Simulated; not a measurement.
## Electronic structure of CH7NSi in real space

```xyz
10

Si   -0.9489   -1.2846   -0.2223
H    -0.0244   -0.9853    1.0589
N     0.5801   -0.2279    0.0708
C     0.3587    1.1708    0.3556
H    -1.8610   -0.4887   -1.1152
H    -0.3978   -2.3734   -1.0890
H     1.4580   -0.4336   -0.3896
H     0.1334    1.7470   -0.5497
H     1.2144    1.6216    0.8635
H    -0.5128    1.2543    1.0167
```

A transition-state structure; geometry: PBE0-D4/def2-TZVP.

These are results of an electronic-structure code, RKS PBE0-D4/def2-TZVPP, not measurements.

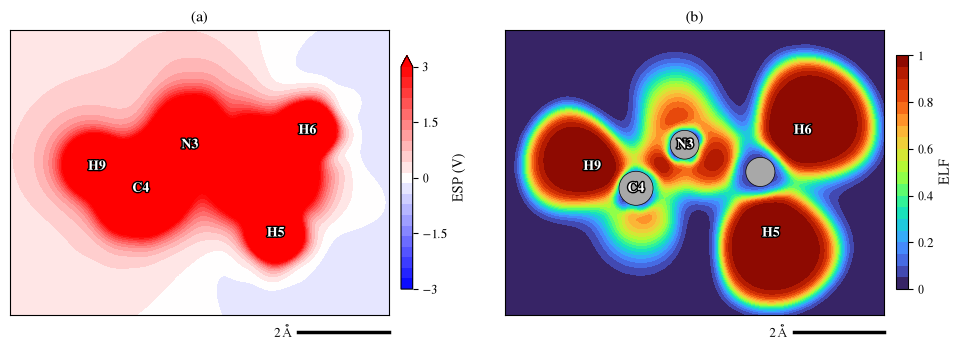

Figure 1. (a) electrostatic potential; (b) ELF on the plane of atoms N3, C4 and H9. Grey discs cover the atomic cores in the ELF map.

> Describe what can be read from this map.

The plane passes through N, C and H nuclei.
C–N (1.44 Å): the ELF peaks at about 0.90 between the atoms: a shared electron pair.
C–H (1.09 Å): the ELF climbs to about 1 towards the hydrogen, as it does in any bond to H; a covalent bond by its length.
In this plane, outside the dense part of the molecule, the potential is most negative (−0.3 V) near H6.

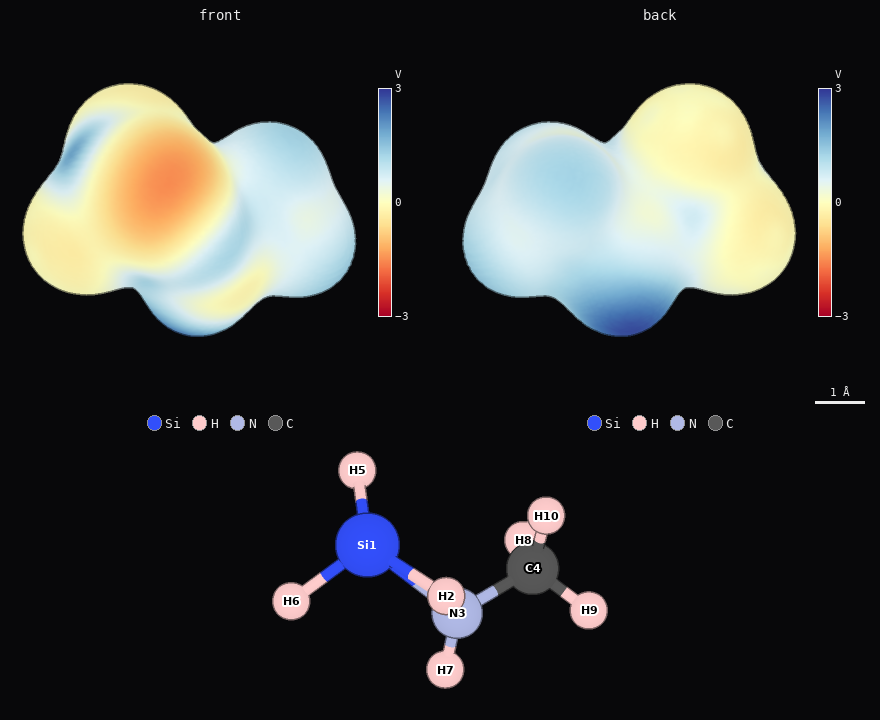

Figure 2. The electrostatic potential painted on the density surface at 0.004 e/bohr³, seen from the front and from behind; the colour scale runs from red (negative) to blue (positive). The bare structure is drawn below in the same view.

> Where is the surface potential most negative and most positive?

The most negative region (about −1.5 V) lies over H2, the most positive (about +2.7 V) over H7.

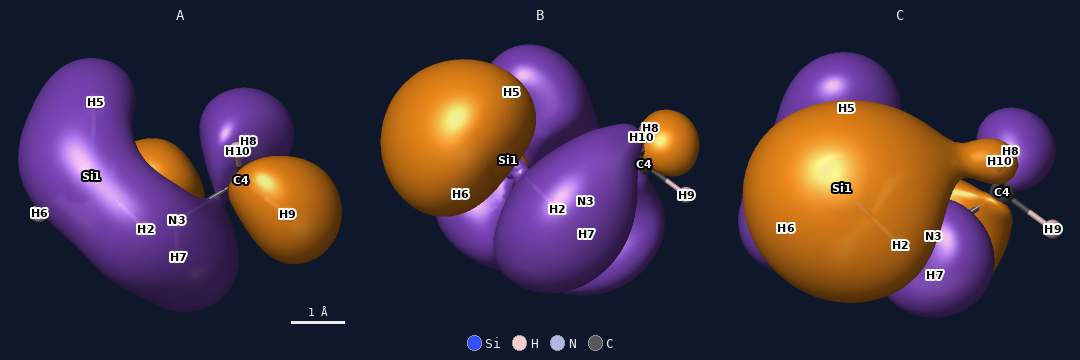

Figure 3. Three frontier orbitals at ±0.06 Å⁻³ᐟ² (orange and purple are the two phases), in no order.

> Order the three orbitals by energy and name them.

A is the HOMO−1 (−8.58 eV). It lies mainly on N3 (about 45 %), Si1 (about 20 %), C4 (about 10 %), H2 (about 10 %) and H9 (about 5 %). C is the HOMO (−5.49 eV). Its weight (Hirshfeld) is mainly on Si1 (about 50 %), N3 (about 25 %) and H2 (about 10 %). B is the LUMO (−0.66 eV). It lies mainly on Si1 (about 45 %), H2 (about 15 %), N3 (about 15 %) and H7 (about 5 %).

> What is the HOMO–LUMO gap?

4.83 eV between the orbital energies.

Cost: the PBE0-D4/def2-TZVPP run behind this (10 atoms in its input) took 2.1 s of wall time on 2 threads of Arm Neoverse V2. The command was `dft run in.yaml --threads 2 --pin off --events-out ev --progress --plain --max-ram 4352MiB`. The host was shared, and the program was a development build.
